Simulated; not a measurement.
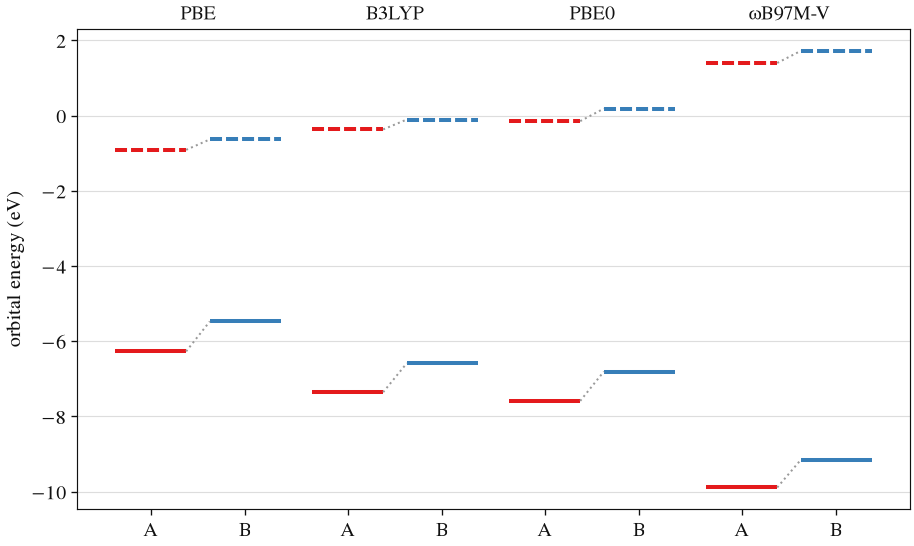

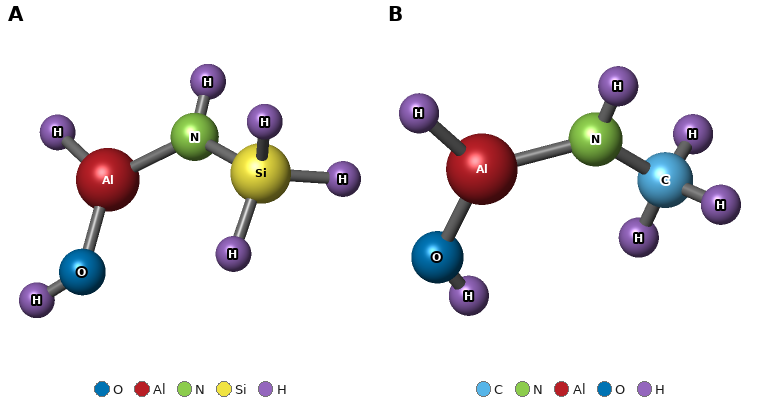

One change: A, AlSiNH₆O (SMILES [OH][AlH][NH][SiH3]), becomes B, CH₆AlNO (SMILES C[NH][AlH][OH]). SiH₃ on N is replaced by CH₃. HOMO (solid) and LUMO (dashed) computed in def2-TZVPP at PBE0-D4/def2-TZVP geometries, both minima by their frequencies, gas phase. Empty levels above zero depend strongly on the basis.

What does the change do to HOMO and LUMO?

PBE: the HOMO rises by 0.80 eV, the LUMO rises by 0.28 eV, and the separation goes from 5.36 to 4.84 eV. B3LYP: the HOMO rises by 0.77 eV, the LUMO rises by 0.26 eV, and the separation goes from 6.99 to 6.48 eV. PBE0: the HOMO rises by 0.78 eV, the LUMO rises by 0.33 eV, and the separation goes from 7.44 to 6.99 eV. ωB97M-V: the HOMO rises by 0.74 eV, the LUMO rises by 0.32 eV, and the separation goes from 11.29 to 10.87 eV.

Do the functionals agree on the effect?

They agree on the direction for both levels; the HOMO shift lies between 0.74 and 0.80 eV and the LUMO shift between 0.26 and 0.33 eV, while the separations themselves differ by up to 6.0 eV between functionals.

Known limits of this run: one conformer of each flexible molecule.
